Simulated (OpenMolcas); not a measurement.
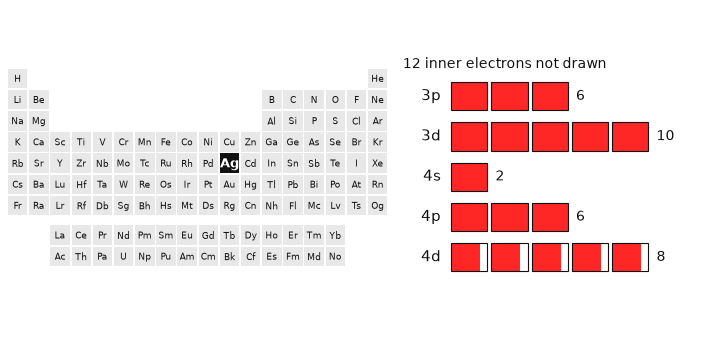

Left, the place of silver in the periodic table; right, the outer shells of the leading configuration of the lowest level: a box for each of the 2l + 1 orbitals, shaded by the share of the shell that is filled, with the electron count at the right.

# Ag³⁺ complex: multiconfigurational calculation (part 1 of 2)

- system: Ag³⁺ with 6 ligands (OH; octahedron, 2.08 Å), neutralised by 6 outer point charges of +0.5 e, whose field is part of the energies.
- method: state-averaged CASSCF, active space 8 electrons in the shell 4d, basis ANO-RCC-VDZP on the metal and ANO-RCC-VDZP on the ligands, DKH2 scalar Hamiltonian, spin-orbit coupling by RASSI with atomic mean-field integrals (OpenMolcas)

### The input
```
&GATEWAY
Coord
13

Ag 0.0 0.0 0.0
O 2.080000 0.000000 0.000000
H 2.489940 0.879119 0.000000
O 0.000000 2.080000 0.000000
H 0.000000 2.489940 0.879119
O -2.080000 0.000000 0.000000
H -2.489940 -0.879119 0.000000
O 0.000000 -2.080000 0.000000
H 0.000000 -2.489940 -0.879119
O 0.000000 0.000000 2.080000
H 0.879119 0.000000 2.489940
O 0.000000 0.000000 -2.080000
H -0.879119 0.000000 -2.489940
Basis=Ag.ANO-RCC-VDZP,H.ANO-RCC-VDZP,O.ANO-RCC-VDZP
Group=XYZ
NoMove
AngMom=0.0 0.0 0.0
AMFI
RICD
XField
3 Angstrom 0
5.080000 0.000000 0.000000 0.500000
0.000000 5.080000 0.000000 0.500000
0.000000 0.000000 5.080000 0.500000
&SEWARD
&RASSCF
FileOrb=start.orb
Symmetry=1
Spin=3
nActEl=8 0 0
Inactive=24 24
Ras2=5 0
CIRoot=10 10 1
SDav=10
CIMx=300
Iter=150 100
PrWF=0.3
OrbListing=Nothing
MaxOrb=0
LevShft=1.0
>>> COPY $Project.JobIph JOB001
&RASSCF
FileOrb=start.orb
Symmetry=1
Spin=1
nActEl=8 0 0
Inactive=24 24
Ras2=5 0
CIRoot=15 15 1
SDav=15
CIMx=300
Iter=150 100
PrWF=0.3
OrbListing=Nothing
MaxOrb=0
LevShft=1.0
>>> COPY $Project.JobIph JOB002
&RASSI
NrOfJobIphs=2 10 15
1 2 3 4 5 6 7 8 9 10
1 2 3 4 5 6 7 8 9 10 11 12 13 14 15
IphNames
JOB001
JOB002
EJob
SpinOrbit
DIPRint=1.0
SOCoupling=1000.0
Subsets=2
Property=9
'ANGMOM' 1 'ANGMOM' 2 'ANGMOM' 3 'MLTPL  1' 1 'MLTPL  1' 2 'MLTPL  1' 3
'AMFI' 1 'AMFI' 2 'AMFI' 3
SOProperty=3
'ANGMOM' 1 'ANGMOM' 2 'ANGMOM' 3
```

The file start.orb holds starting orbitals from an earlier step. A driver script formed the levels outside the program, from RASSI's spin-orbit matrix and the active-space energies, averaged over the components of each term or state.

Hardware: 1 thread of Arm Neoverse V2, 24 GiB of memory available, shared host.

Run as:
```bash
OMP_NUM_THREADS=1 MOLCAS_MEM=2457 MOLCAS_PROJECT=a pymolcas a.inp > a.log  # once for each step of the input, in one work folder
```

### The program's output (extracts)
```
--- SEWARD ---
Basis set label: AG.ANO-RCC...6S5P3D1F.

      Electronic valence basis set:
      ------------------
      Associated Effective Charge  47.000000 au
      Associated Actual Charge     47.000000 au
      Nuclear Model: Point charge

      Shell  nPrim  nBasis  Cartesian Spherical Contaminant
         s      21       6        X
         p      18       5        X
         d      13       3                 X
         f       6       1                 X
                  Relativistic Douglas-Kroll-Hess integrals:
                    - DKH order of Hamiltonian: 2
                    - DKH order of Properties : 0
                  Atomic mean-field integrals
--- RASSCF ---
Wave function specifications:
      -----------------------------

      Number of closed shell electrons          96
      Number of electrons in active shells       8
      Max number of holes in RAS1 space          0
      Max nr of electrons in RAS3 space          0
      Number of inactive orbitals               48
      Number of active orbitals                  5
      Number of secondary orbitals             104
      Spin quantum number                      1.0
      State symmetry                             1
Orbital specifications:
      -----------------------

      Symmetry species                           1   2
                                                ag  au
      Frozen orbitals                            0   0
      Inactive orbitals                         24  24
      Active orbitals                            5   0
      RAS1 orbitals                              0   0
      RAS2 orbitals                              5   0
      RAS3 orbitals                              0   0
      Secondary orbitals                        49  55
      Deleted orbitals                           0   0
      Number of basis functions                 78  79
      Number of CSFs                            10
      Number of root(s) required                10
      Iter CI   SX   CI       RASSCF       Energy    max ROT     max BLB   max BLB  Level Ln srch  Step   QN
          iter iter root      energy       change     param      element    value   shift minimum  type update
 Nr of preliminary CI iterations:   1
      Total energies have been shifted. Add                -5000.00 au
        1   1   10    0  -764.91268828    0.00E+00   6.14E-02   29  35 1  3.87E-01*  1.44   0.00    SX    NO
        2   1   10    0  -765.17007067   -2.57E-01* -5.76E-02   16  40 1  7.29E-02*  1.21   0.00    SX    NO
        3   1   10    0  -765.21591657   -4.58E-02* -4.31E-02   16  40 1  3.53E-02*  1.15   0.00    SX    NO
        4   1   10    0  -765.23279478   -1.69E-02* -3.11E-02   16  40 1  1.71E-02*  1.11   0.00    SX    NO
        5   1   10    0  -765.24066602   -7.87E-03* -3.68E-02   23  27 1 -1.04E-02*  1.09   2.50    LS   YES
        6   1   10    0  -765.24649592   -5.83E-03* -3.04E-02   26  32 1 -1.06E-02*  1.06   2.00    LS   YES
        7   1   10    0  -765.24841470   -1.92E-03* -1.52E-02   29  35 1 -1.42E-02*  1.04   1.22    QN   YES
        8   1    9    0  -765.24986896   -1.45E-03* -1.70E-02   16  40 1 -7.73E-03*  1.04   2.24    LS   YES
        9   1    9    0  -765.25049822   -6.29E-04* -5.60E-03    7  35 2 -5.70E-03*  1.03   1.11    QN   YES
       10   1    9    0  -765.25085191   -3.54E-04* -5.58E-03    9  37 2  2.35E-03*  1.03   1.54    QN   YES
       11   1    8    0  -765.25099272   -1.41E-04*  4.70E-03    9  37 2  1.94E-03*  1.03   1.41    QN   YES
       12   1    8    0  -765.25104341   -5.07E-05* -4.14E-03   16  40 1  1.31E-03*  1.03   1.70    QN   YES
       13   1    8    0  -765.25107159   -2.82E-05* -2.05E-03   29  35 1 -5.90E-04*  1.02   1.46    QN   YES
       14   1    8    0  -765.25108132   -9.72E-06* -1.06E-03    9  37 2 -5.05E-04*  1.02   1.49    QN   YES
       15   1    7    0  -765.25108463   -3.31E-06*  4.67E-04   16  40 1 -2.19E-04*  1.02   1.40    QN   YES
       16   1    7    0  -765.25108556   -9.37E-07*  2.64E-04   16  40 1 -1.23E-04*  1.02   1.45    QN   YES
       17   1    6    0  -765.25108587   -3.03E-07*  1.60E-04    9  37 2  7.51E-05   1.02   1.43    QN   YES
       18   1    6    0  -765.25108596   -9.14E-08*  1.01E-04   16  36 1  3.70E-05   1.02   1.43    QN   YES
       19   1    6    0  -765.25108599   -2.79E-08*  5.87E-05   16  40 1  1.96E-05   1.02   1.44    QN   YES
       20   1    5    0  -765.25108600   -8.92E-09   3.11E-05    8  36 2 -1.09E-05   1.02   1.46    QN   YES
      Convergence after 20 iterations
       21   1    5    0  -765.25108600   -2.93E-09   3.11E-05    9  37 2 -6.55E-06   1.02   1.46    QN   YES
      Natural orbitals and occupation numbers for root  1
      sym 1:   2.000000   1.999992   1.000008   1.999992   1.000008
      Natural orbitals and occupation numbers for root  2
      sym 1:   1.252255   2.000000   1.252255   1.747745   1.747745
      Natural orbitals and occupation numbers for root  3
      sym 1:   2.000000   1.252255   1.252255   1.747745   1.747745
::    RASSCF root number  1 Total energy:  -5765.37777596
::    RASSCF root number  2 Total energy:  -5765.28670227
::    RASSCF root number  3 Total energy:  -5765.28670227
::    RASSCF root number  4 Total energy:  -5765.28624175
::    RASSCF root number  5 Total energy:  -5765.25348358
::    RASSCF root number  6 Total energy:  -5765.25014763
::    RASSCF root number  7 Total energy:  -5765.25014763
::    RASSCF root number  8 Total energy:  -5765.17504910
::    RASSCF root number  9 Total energy:  -5765.17504910
::    RASSCF root number 10 Total energy:  -5765.16956070
--- RASSCF ---
Wave function specifications:
      -----------------------------

      Number of closed shell electrons          96
      Number of electrons in active shells       8
      Max number of holes in RAS1 space          0
      Max nr of electrons in RAS3 space          0
      Number of inactive orbitals               48
      Number of active orbitals                  5
      Number of secondary orbitals             104
      Spin quantum number                      0.0
      State symmetry                             1
Orbital specifications:
      -----------------------

      Symmetry species                           1   2
                                                ag  au
      Frozen orbitals                            0   0
      Inactive orbitals                         24  24
      Active orbitals                            5   0
      RAS1 orbitals                              0   0
      RAS2 orbitals                              5   0
      RAS3 orbitals                              0   0
      Secondary orbitals                        49  55
      Deleted orbitals                           0   0
      Number of basis functions                 78  79
      Number of CSFs                            15
      Number of root(s) required                15
      Iter CI   SX   CI       RASSCF       Energy    max ROT     max BLB   max BLB  Level Ln srch  Step   QN
          iter iter root      energy       change     param      element    value   shift minimum  type update
 Nr of preliminary CI iterations:   1
      Total energies have been shifted. Add                -5000.00 au
        1   1    9    0  -765.19782948    0.00E+00   1.01E-02   26  32 1 -7.36E-03*  1.03   0.00    SX    NO
        2   1    9    0  -765.19865488   -8.25E-04* -8.17E-03   26  32 1 -5.50E-03*  1.02   0.00    SX    NO
        3   1    9    0  -765.19919791   -5.43E-04* -6.82E-03   26  32 1 -3.78E-03*  1.02   0.00    SX    NO
        4   1    9    0  -765.19957623   -3.78E-04* -5.70E-03   26  32 1 -2.85E-03*  1.02   0.00    SX    NO
        5   1    9    0  -765.19984637   -2.70E-04* -2.69E-02   26  32 1 -2.19E-03*  1.01   2.50    QN   YES
        6   1    9    0  -765.20054772   -7.01E-04* -6.91E-03   18  30 1 -9.24E-04*  1.00   1.21    QN   YES
        7   1    9    0  -765.20058813   -4.04E-05*  3.64E-03   26  32 1  7.16E-04*  0.99   1.38    QN   YES
        8   1    8    0  -765.20060490   -1.68E-05*  3.91E-03   26  32 1  5.45E-04*  0.99   2.10    LS   YES
        9   1    8    0  -765.20061120   -6.30E-06* -1.91E-03   19  28 1 -3.70E-04*  0.99   1.02    QN   YES
       10   1    8    0  -765.20061949   -8.29E-06* -1.92E-03   18  30 1  2.90E-04*  0.99   2.02    LS   YES
       11   1    8    0  -765.20062231   -2.82E-06* -3.50E-04   18  30 1  3.29E-04*  0.99   1.00    QN   YES
       12   1    7    0  -765.20062323   -9.21E-07* -5.23E-04   26  32 1 -2.16E-04*  0.99   2.50    LS   YES
       13   1    8    0  -765.20062375   -5.21E-07* -3.45E-04   26  32 1 -3.62E-04*  0.99   1.01    QN   YES
       14   1    7    0  -765.20062419   -4.36E-07*  2.20E-04   18  36 1  8.03E-05   0.99   1.26    QN   YES
       15   1    6    0  -765.20062429   -1.08E-07*  1.86E-04   26  32 1  6.30E-05   0.99   1.85    LS   YES
       16   1    7    0  -765.20062432   -2.74E-08*  6.89E-05   26  32 1  1.11E-04*  0.99   0.97    QN   YES
       17   1    6    0  -765.20062436   -3.54E-08*  6.24E-05   26  32 1  4.16E-05   0.99   1.91    LS   YES
       18   1    6    0  -765.20062437   -1.06E-08* -2.88E-05   11  35 2  2.49E-05   0.99   1.02    QN   YES
       19   1    6    0  -765.20062437   -5.02E-09  -3.78E-05   26  32 1 -1.20E-05   0.99   2.25    QN   YES
      Convergence after 19 iterations
       20   1    6    0  -765.20062437   -2.87E-09  -3.78E-05   11  35 2 -4.69E-06   0.99   2.25    QN   YES
      Natural orbitals and occupation numbers for root  1
      sym 1:   1.997719   1.999953   1.001861   1.998335   1.002131
      Natural orbitals and occupation numbers for root  2
      sym 1:   1.999630   1.997380   1.002276   1.998997   1.001717
      Natural orbitals and occupation numbers for root  3
      sym 1:   1.978567   1.978567   1.031465   1.979936   1.031465
::    RASSCF root number  1 Total energy:  -5765.32806894
::    RASSCF root number  2 Total energy:  -5765.32806894
::    RASSCF root number  3 Total energy:  -5765.28515819
::    RASSCF root number  4 Total energy:  -5765.24000964
::    RASSCF root number  5 Total energy:  -5765.24000964
::    RASSCF root number  6 Total energy:  -5765.23856047
::    RASSCF root number  7 Total energy:  -5765.21947082
::    RASSCF root number  8 Total energy:  -5765.21947082
::    RASSCF root number  9 Total energy:  -5765.21925560
::    RASSCF root number 10 Total energy:  -5765.13271484
::    RASSCF root number 11 Total energy:  -5765.13003137
::    RASSCF root number 12 Total energy:  -5765.13003137
::    RASSCF root number 13 Total energy:  -5765.12416932
::    RASSCF root number 14 Total energy:  -5765.12416932
::    RASSCF root number 15 Total energy:  -5765.05017635
```

(Continued in part 2.) Outcome of the run: converged.

The OpenMolcas run behind this (13 atoms in its input) took 27 s (wall time) on one thread of Arm Neoverse V2. The machine was shared with other jobs, which can slow a run.
